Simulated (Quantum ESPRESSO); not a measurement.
## TaFe2: fields calculation (part 1 of 2)

The run: fields calculation of TaFe2 (P6/mmm, 3 atoms in the cell). Method and program: Kohn-Sham DFT of a periodic cell, LDA, DFT+U, JTH 2.0 LDA, spin-polarised (Quantum ESPRESSO 7.5).

The structure was made by swapping elements on the sites of another compound; it need not be a known phase.

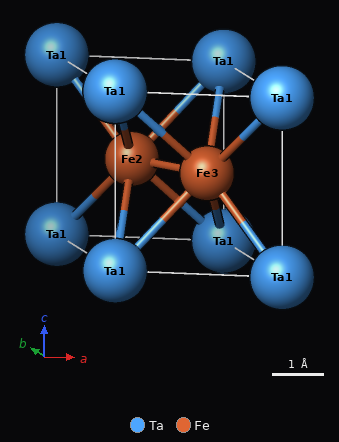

Fig. 1: The input geometry (ball-and-stick view of the cell of the calculation, seen slightly off an axis; atoms are numbered from 1 in the order of the input). An atom can appear more than once, as a periodic image. Near neighbours in the periodic cell (some may lie outside the picture): Ta has 12 Fe at 2.69 Å; Fe has 3 Fe at 1.96 Å and 6 Ta at 2.69 Å.

**Input file**
```
&CONTROL
  calculation = 'scf'
  prefix = 'pwscf'
  outdir = './tmp'
  pseudo_dir = './pseudo'
  tprnfor = .true.
  tstress = .true.
  disk_io = 'low'
/
&SYSTEM
  ibrav = 0
  nat = 3
  ntyp = 3
  ecutwfc = 36
  ecutrho = 216
  nbnd = 34
  occupations = 'smearing'
  smearing = 'fd'
  degauss = 0.01469973
  nspin = 2
  starting_magnetization(1) = 0
  starting_magnetization(2) = -0.1025
  starting_magnetization(3) = -0.0644
  nosym = .true.
/
&ELECTRONS
  conv_thr = 6d-10
  electron_maxstep = 120
  mixing_beta = 0.3
  mixing_ndim = 4
/
ATOMIC_SPECIES
Ta   180.9479 Ta.LDA_PW-JTH.UPF
Fe1   55.8450 Fe.LDA_PW-JTH.UPF
Fe2   55.8450 Fe.LDA_PW-JTH.UPF
CELL_PARAMETERS bohr
   6.4061432166    0.0000000000    0.0000000000
  -3.2030716083    5.5478827688    0.0000000000
   0.0000000000    0.0000000000    6.9682716565
ATOMIC_POSITIONS bohr
Ta     0.0000000000    0.0000000000    0.0000000000
Fe1   -0.0000000320    3.6985885310    3.4841358282
Fe2    3.2030716403    1.8492942378    3.4841358282
K_POINTS automatic
8 8 6 0 0 0
HUBBARD {ortho-atomic}
U Ta-5d 5.3
U Fe1-3d 1.0
U Fe2-3d 1.0
```

**File pp_density.in**
```
&INPUTPP
  prefix = 'pwscf'
  outdir = './tmp'
  filplot = 'density.dat'
  plot_num = 0
/
&PLOT
  nfile = 1
  filepp(1) = 'density.dat'
  iflag = 3
  output_format = 6
  fileout = 'density.cube'
/
```

**File pp_potential.in**
```
&INPUTPP
  prefix = 'pwscf'
  outdir = './tmp'
  filplot = 'potential.dat'
  plot_num = 11
/
&PLOT
  nfile = 1
  filepp(1) = 'potential.dat'
  iflag = 3
  output_format = 6
  fileout = 'potential.cube'
/
```

**File pp_spin.in**
```
&INPUTPP
  prefix = 'pwscf'
  outdir = './tmp'
  filplot = 'spin.dat'
  plot_num = 6
/
&PLOT
  nfile = 1
  filepp(1) = 'spin.dat'
  iflag = 3
  output_format = 6
  fileout = 'spin.cube'
/
```

Launch command:
```bash
OMP_NUM_THREADS=1 pw.x -in pw.in > pw.out
OMP_NUM_THREADS=1 pp.x -in pp_density.in > pp_density.out
OMP_NUM_THREADS=1 pp.x -in pp_potential.in > pp_potential.out
OMP_NUM_THREADS=1 pp.x -in pp_spin.in > pp_spin.out
```

**What the program printed**
```
This program is part of the open-source Quantum ESPRESSO suite
     for quantum simulation of materials; please cite
         "P. Giannozzi et al., J. Phys.:Condens. Matter 21 395502 (2009);
         "P. Giannozzi et al., J. Phys.:Condens. Matter 29 465901 (2017);
         "P. Giannozzi et al., J. Chem. Phys. 152 154105 (2020);
          URL
     in publications or presentations arising from this work. More details at

     file Ta.LDA_PW-JTH.UPF: wavefunction(s)  5S 6S 5P 6P 5D 0D renormalized
     file Fe.LDA_PW-JTH.UPF: wavefunction(s)  3S 3P 0P 0D renormalized
     file Fe.LDA_PW-JTH.UPF: wavefunction(s)  3S 3P 0P 0D renormalized

     G-vector sticks info
     --------------------
     sticks:   dense  smooth     PW     G-vecs:    dense   smooth      PW
     Sum         595     421    151                13239     7143    1497

     Using Slab Decomposition

     bravais-lattice index     =            0
     lattice parameter (alat)  =       6.4061  a.u.
     unit-cell volume          =     247.6561 (a.u.)^3
     number of atoms/cell      =            3
     number of atomic types    =            3
     number of electrons       =        45.00
     number of Kohn-Sham states=           34
     kinetic-energy cutoff     =      36.0000  Ry
     charge density cutoff     =     216.0000  Ry
     scf convergence threshold =      6.0E-10
     mixing beta               =       0.3000
     number of iterations used =            4  plain     mixing
     Exchange-correlation= SLA PW NOGX NOGC
                           (   1   4   0   0   0   0   0)
     Hubbard projectors: ortho-atomic
     Hubbard parameters of DFT+U (Dudarev formulation) in eV:
     U(Ta-5d) =  5.3000
     U(Fe1-3d) =  1.0000
     U(Fe2-3d) =  1.0000

     Internal variables: lda_plus_u =T, lda_plus_u_kind = 0

     Internal variables: orbital_resolved =F, hub_pot_fix =F, apply_U = F

     celldm(1)=   6.406143  celldm(2)=   0.000000  celldm(3)=   0.000000
     celldm(4)=   0.000000  celldm(5)=   0.000000  celldm(6)=   0.000000

     crystal axes: (cart. coord. in units of alat)
               a(1) = (   1.000000   0.000000   0.000000 )
               a(2) = (  -0.500000   0.866025   0.000000 )
               a(3) = (   0.000000   0.000000   1.087748 )

     reciprocal axes: (cart. coord. in units 2 pi/alat)
               b(1) = (  1.000000  0.577350 -0.000000 )
               b(2) = (  0.000000  1.154701  0.000000 )
               b(3) = (  0.000000 -0.000000  0.919330 )

     PseudoPot. # 1 for Ta read from file:
     Ta.LDA_PW-JTH.UPF
     Pseudo is Projector augmented-wave + core cor, Zval = 13.0
     Generated using ATOMPAW code
     Shape of augmentation charge: SINC**2
     Using radial grid of 1120 points,  6 beta functions with:
                l(1) =   0
                l(2) =   0
                l(3) =   1
                l(4) =   1
                l(5) =   2
                l(6) =   2
     Q(r) pseudized with 0 coefficients

     PseudoPot. # 2 for Fe read from file:
     Fe.LDA_PW-JTH.UPF
     Pseudo is Projector augmented-wave + core cor, Zval = 16.0
     Generated using ATOMPAW code
     Shape of augmentation charge: SINC**2
     Using radial grid of 1038 points,  6 beta functions with:
                l(1) =   0
                l(2) =   0
                l(3) =   1
                l(4) =   1
                l(5) =   2
                l(6) =   2
     Q(r) pseudized with 0 coefficients

     PseudoPot. # 3 for Fe read from file:
     Fe.LDA_PW-JTH.UPF
     Pseudo is Projector augmented-wave + core cor, Zval = 16.0
     Generated using ATOMPAW code
     Shape of augmentation charge: SINC**2
     Using radial grid of 1038 points,  6 beta functions with:
                l(1) =   0
                l(2) =   0
                l(3) =   1
                l(4) =   1
                l(5) =   2
                l(6) =   2
     Q(r) pseudized with 0 coefficients

     atomic species   valence    mass     pseudopotential
     Ta               13.00   180.94790     Ta( 1.00)
     Fe1              16.00    55.84500     Fe( 1.00)
     Fe2              16.00    55.84500     Fe( 1.00)

     Starting magnetic structure
     atomic species   magnetization
     Ta              0.000
     Fe1            -0.102
     Fe2            -0.064

     No symmetry found

   Cartesian axes

     site n.     atom                  positions (alat units)
         1        Ta     tau(   1) = (   0.0000000   0.0000000   0.0000000  )
         2        Fe1    tau(   2) = (  -0.0000000   0.5773503   0.5438742  )
         3        Fe2    tau(   3) = (   0.5000000   0.2886751   0.5438742  )

     number of k points=   196  Fermi-Dirac smearing, width (Ry)=  0.0147

     Number of k-points >= 100: set verbosity='high' to print them.

     Dense  grid:    13239 G-vectors     FFT dimensions: (  30,  30,  36)

     Smooth grid:     7143 G-vectors     FFT dimensions: (  25,  25,  27)

     Check: negative core charge=   -0.000016
     Generating pointlists ...
     new r_m :   0.3272 (alat units)  2.0960 (a.u.) for type    1
     new r_m :   0.2382 (alat units)  1.5257 (a.u.) for type    2
     new r_m :   0.2382 (alat units)  1.5257 (a.u.) for type    3

     Initial potential from superposition of free atoms

     starting charge      44.9981, renormalised to      45.0000

     STARTING HUBBARD OCCUPATIONS:

     =================== HUBBARD OCCUPATIONS ===================
     ------------------------ ATOM    1 ------------------------
     Tr[ns(  1)] (up, down, total) =   1.50000  1.50000  3.00000
     Atomic magnetic moment for atom   1 =   0.00000
     SPIN  1
     eigenvalues:
       0.300  0.300  0.300  0.300  0.300
     eigenvectors (columns):
       1.000  0.000  0.000  0.000  0.000
       0.000  1.000  0.000  0.000  0.000
       0.000  0.000  1.000  0.000  0.000
       0.000  0.000  0.000  1.000  0.000
       0.000  0.000  0.000  0.000  1.000
     occupation matrix ns (before diag.):
       0.300  0.000  0.000  0.000  0.000
       0.000  0.300  0.000  0.000  0.000
       0.000  0.000  0.300  0.000  0.000
       0.000  0.000  0.000  0.300  0.000
       0.000  0.000  0.000  0.000  0.300
     SPIN  2
     eigenvalues:
       0.300  0.300  0.300  0.300  0.300
     eigenvectors (columns):
       1.000  0.000  0.000  0.000  0.000
       0.000  1.000  0.000  0.000  0.000
       0.000  0.000  1.000  0.000  0.000
       0.000  0.000  0.000  1.000  0.000
       0.000  0.000  0.000  0.000  1.000
     occupation matrix ns (before diag.):
       0.300  0.000  0.000  0.000  0.000
       0.000  0.300  0.000  0.000  0.000
       0.000  0.000  0.300  0.000  0.000
       0.000  0.000  0.000  0.300  0.000
       0.000  0.000  0.000  0.000  0.300
     ------------------------ ATOM    2 ------------------------
     Tr[ns(  2)] (up, down, total) =   2.00000  5.00000  7.00000
     Atomic magnetic moment for atom   2 =  -3.00000
     SPIN  1
     eigenvalues:
       0.400  0.400  0.400  0.400  0.400
     eigenvectors (columns):
       1.000  0.000  0.000  0.000  0.000
       0.000  1.000  0.000  0.000  0.000
       0.000  0.000  1.000  0.000  0.000
       0.000  0.000  0.000  1.000  0.000
       0.000  0.000  0.000  0.000  1.000
     occupation matrix ns (before diag.):
       0.400  0.000  0.000  0.000  0.000
       0.000  0.400  0.000  0.000  0.000
       0.000  0.000  0.400  0.000  0.000
       0.000  0.000  0.000  0.400  0.000
       0.000  0.000  0.000  0.000  0.400
     SPIN  2
     eigenvalues:
       1.000  1.000  1.000  1.000  1.000
     eigenvectors (columns):
       1.000  0.000  0.000  0.000  0.000
       0.000  1.000  0.000  0.000  0.000
       0.000  0.000  1.000  0.000  0.000
       0.000  0.000  0.000  1.000  0.000
       0.000  0.000  0.000  0.000  1.000
     occupation matrix ns (before diag.):
       1.000  0.000  0.000  0.000  0.000
       0.000  1.000  0.000  0.000  0.000
       0.000  0.000  1.000  0.000  0.000
       0.000  0.000  0.000  1.000  0.000
       0.000  0.000  0.000  0.000  1.000
     ------------------------ ATOM    3 ------------------------
     Tr[ns(  3)] (up, down, total) =   2.00000  5.00000  7.00000
     Atomic magnetic moment for atom   3 =  -3.00000
     SPIN  1
     eigenvalues:
       0.400  0.400  0.400  0.400  0.400
     eigenvectors (columns):
       1.000  0.000  0.000  0.000  0.000
       0.000  1.000  0.000  0.000  0.000
       0.000  0.000  1.000  0.000  0.000
       0.000  0.000  0.000  1.000  0.000
       0.000  0.000  0.000  0.000  1.000
     occupation matrix ns (before diag.):
       0.400  0.000  0.000  0.000  0.000
       0.000  0.400  0.000  0.000  0.000
       0.000  0.000  0.400  0.000  0.000
       0.000  0.000  0.000  0.400  0.000
       0.000  0.000  0.000  0.000  0.400
     SPIN  2
     eigenvalues:
       1.000  1.000  1.000  1.000  1.000
     eigenvectors (columns):
       1.000  0.000  0.000  0.000  0.000
       0.000  1.000  0.000  0.000  0.000
       0.000  0.000  1.000  0.000  0.000
       0.000  0.000  0.000  1.000  0.000
       0.000  0.000  0.000  0.000  1.000
     occupation matrix ns (before diag.):
       1.000  0.000  0.000  0.000  0.000
       0.000  1.000  0.000  0.000  0.000
       0.000  0.000  1.000  0.000  0.000
       0.000  0.000  0.000  1.000  0.000
       0.000  0.000  0.000  0.000  1.000

     Number of occupied Hubbard levels =   17.0000

     Atomic wfc used for Hubbard projectors are orthogonalized

     Starting wfcs are   54 randomized atomic wfcs

     Self-consistent Calculation

     iteration #  1     ecut=    36.00 Ry     beta= 0.30
     Davidson diagonalization with overlap
     ethr =  1.00E-02,  avg # of iterations =  5.6

     =================== HUBBARD OCCUPATIONS ===================
     ------------------------ ATOM    1 ------------------------
     Tr[ns(  1)] (up, down, total) =   1.84072  1.73215  3.57287
     Atomic magnetic moment for atom   1 =   0.10857
     SPIN  1
     eigenvalues:
       0.316  0.320  0.330  0.436  0.439
     eigenvectors (columns):
       0.256 -0.250 -0.933  0.006  0.025
      -0.007 -0.005 -0.028 -0.182 -0.983
       0.019  0.011  0.001 -0.983  0.182
       0.923 -0.223  0.313  0.012 -0.016
       0.286  0.942 -0.174  0.015 -0.005
     occupation matrix ns (before diag.):
       0.328 -0.003 -0.000 -0.004  0.001
      -0.003  0.439 -0.000  0.002  0.000
      -0.000 -0.000  0.436 -0.002 -0.002
      -0.004  0.002 -0.002  0.318 -0.001
       0.001  0.000 -0.002 -0.001  0.320
     SPIN  2
     eigenvalues:
       0.297  0.307  0.308  0.408  0.413
     eigenvectors (columns):
      -0.919  0.235 -0.318  0.002 -0.013
      -0.005  0.002 -0.018 -0.689  0.725
       0.004  0.012  0.020 -0.725 -0.688
      -0.368 -0.801  0.472 -0.007  0.004
      -0.144  0.551  0.822  0.008  0.025
     occupation matrix ns (before diag.):
       0.299 -0.001  0.001 -0.003 -0.002
      -0.001  0.410 -0.002  0.001  0.001
       0.001 -0.002  0.410  0.000 -0.002
      -0.003  0.001  0.000  0.306  0.000
      -0.002  0.001 -0.002  0.000  0.308
     ------------------------ ATOM    2 ------------------------
     Tr[ns(  2)] (up, down, total) =   2.89552  3.90323  6.79876
     Atomic magnetic moment for atom   2 =  -1.00771
     SPIN  1
     eigenvalues:
       0.529  0.530  0.586  0.621  0.629
     eigenvectors (columns):
      -0.153  0.056  0.986  0.034  0.009
      -0.163  0.979 -0.078 -0.061 -0.075
      -0.968 -0.173 -0.142  0.083 -0.073
       0.099  0.048 -0.016  0.937 -0.331
      -0.052  0.082 -0.033  0.332  0.938
     occupation matrix ns (before diag.):
       0.584 -0.005 -0.008  0.002  0.000
      -0.005  0.531  0.001 -0.003 -0.009
      -0.008  0.001  0.532  0.010 -0.004
       0.002 -0.003  0.010  0.621 -0.002
       0.000 -0.009 -0.004 -0.002  0.628
     SPIN  2
     eigenvalues:
       0.759  0.760  0.786  0.787  0.811
     eigenvectors (columns):
      -0.044 -0.011 -0.149  0.086 -0.984
      -0.186  0.184 -0.475  0.827  0.151
       0.210  0.119 -0.842 -0.476  0.075
      -0.958  0.017 -0.080 -0.271  0.031
       0.026  0.975  0.192 -0.092 -0.050
     occupation matrix ns (before diag.):
       0.810 -0.004 -0.002 -0.002  0.002
      -0.004  0.785  0.001 -0.005 -0.005
      -0.002  0.001  0.785  0.006 -0.003
      -0.002 -0.005  0.006  0.761  0.000
       0.002 -0.005 -0.003  0.000  0.762
     ------------------------ ATOM    3 ------------------------
     Tr[ns(  3)] (up, down, total) =   2.76527  3.64103  6.40630
     Atomic magnetic moment for atom   3 =  -0.87576
     SPIN  1
     eigenvalues:
       0.487  0.506  0.533  0.618  0.621
     eigenvectors (columns):
      -0.035 -0.141 -0.972  0.003 -0.186
      -0.893  0.445 -0.041 -0.018  0.048
       0.446  0.881 -0.149  0.044  0.023
       0.016  0.062  0.088 -0.846 -0.521
       0.042 -0.043 -0.156 -0.530  0.831
     occupation matrix ns (before diag.):
       0.535 -0.001  0.004  0.009 -0.014
      -0.001  0.492  0.008 -0.001  0.007
       0.004  0.008  0.503 -0.006 -0.000
       0.009 -0.001 -0.006  0.618  0.000
      -0.014  0.007 -0.000  0.000  0.617
     SPIN  2
     eigenvalues:
       0.718  0.722  0.725  0.735  0.741
     eigenvectors (columns):
      -0.338 -0.085  0.105  0.104 -0.926
       0.410 -0.558  0.293 -0.645 -0.137
       0.131  0.604 -0.457 -0.600 -0.223
       0.450  0.536  0.686  0.159 -0.118
      -0.706  0.170  0.473 -0.435  0.247
     occupation matrix ns (before diag.):
       0.738  0.002  0.003  0.003 -0.006
       0.002  0.727  0.005 -0.001  0.005
       0.003  0.005  0.728 -0.002  0.002
       0.003 -0.001 -0.002  0.723  0.001
      -0.006  0.005  0.002  0.001  0.724

     Number of occupied Hubbard levels =   16.7779

     total energy              =   -1357.47060767 Ry
     estimated scf accuracy    <       0.53160112 Ry

     total magnetization       =    -1.77 Bohr mag/cell
     absolute magnetization    =     2.01 Bohr mag/cell

     iteration #  2     ecut=    36.00 Ry     beta= 0.30
     Davidson diagonalization with overlap
     ethr =  1.18E-03,  avg # of iterations =  2.1

     total energy              =   -1357.49456972 Ry
     estimated scf accuracy    <       1.25698691 Ry

     total magnetization       =    -1.59 Bohr mag/cell
     absolute magnetization    =     1.97 Bohr mag/cell

     iteration #  3     ecut=    36.00 Ry     beta= 0.30
     Davidson diagonalization with overlap
     ethr =  1.18E-03,  avg # of iterations =  1.2

     total energy              =   -1357.59039103 Ry
     estimated scf accuracy    <       0.16685168 Ry

     total magnetization       =    -1.47 Bohr mag/cell
     absolute magnetization    =     1.79 Bohr mag/cell

     iteration #  4     ecut=    36.00 Ry     beta= 0.30
     Davidson diagonalization with overlap
     ethr =  3.71E-04,  avg # of iterations =  2.1

     total energy              =   -1357.59835858 Ry
     estimated scf accuracy    <       0.36104601 Ry

     total magnetization       =    -1.40 Bohr mag/cell
     absolute magnetization    =     1.73 Bohr mag/cell

     iteration #  5     ecut=    36.00 Ry     beta= 0.30
     Davidson diagonalization with overlap
     ethr =  3.71E-04,  avg # of iterations =  1.0

     total energy              =   -1357.62404921 Ry
     estimated scf accuracy    <       0.00511773 Ry

     total magnetization       =    -1.34 Bohr mag/cell
     absolute magnetization    =     1.71 Bohr mag/cell

     iteration #  6     ecut=    36.00 Ry     beta= 0.30
     Davidson diagonalization with overlap
     ethr =  1.14E-05,  avg # of iterations =  4.6

     total energy              =   -1357.62514556 Ry
     estimated scf accuracy    <       0.01028695 Ry

     total magnetization       =    -1.12 Bohr mag/cell
     absolute magnetization    =     1.52 Bohr mag/cell

     iteration #  7     ecut=    36.00 Ry     beta= 0.30
     Davidson diagonalization with overlap
     ethr =  1.14E-05,  avg # of iterations =  1.2

     total energy              =   -1357.62698234 Ry
     estimated scf accuracy    <       0.00172036 Ry

     total magnetization       =    -1.01 Bohr mag/cell
     absolute magnetization    =     1.43 Bohr mag/cell

     iteration #  8     ecut=    36.00 Ry     beta= 0.30
     Davidson diagonalization with overlap
     ethr =  3.82E-06,  avg # of iterations =  1.2

     total energy              =   -1357.62733829 Ry
     estimated scf accuracy    <       0.00067017 Ry

     total magnetization       =    -0.94 Bohr mag/cell
     absolute magnetization    =     1.36 Bohr mag/cell

     iteration #  9     ecut=    36.00 Ry     beta= 0.30
     Davidson diagonalization with overlap
     ethr =  1.49E-06,  avg # of iterations =  1.8

     total energy              =   -1357.62811347 Ry
     estimated scf accuracy    <       0.00029364 Ry

     total magnetization       =    -0.73 Bohr mag/cell
     absolute magnetization    =     1.15 Bohr mag/cell

     iteration # 10     ecut=    36.00 Ry     beta= 0.30
     Davidson diagonalization with overlap
     ethr =  6.53E-07,  avg # of iterations =  2.0

     total energy              =   -1357.62848215 Ry
     estimated scf accuracy    <       0.00014420 Ry

     total magnetization       =    -0.57 Bohr mag/cell
     absolute magnetization    =     0.98 Bohr mag/cell
```

The Quantum ESPRESSO run behind this (3 atoms in its input) took 4.2 min on one thread of AMD EPYC 9R45 (Zen 5). The host was shared with other jobs, which can slow a run.
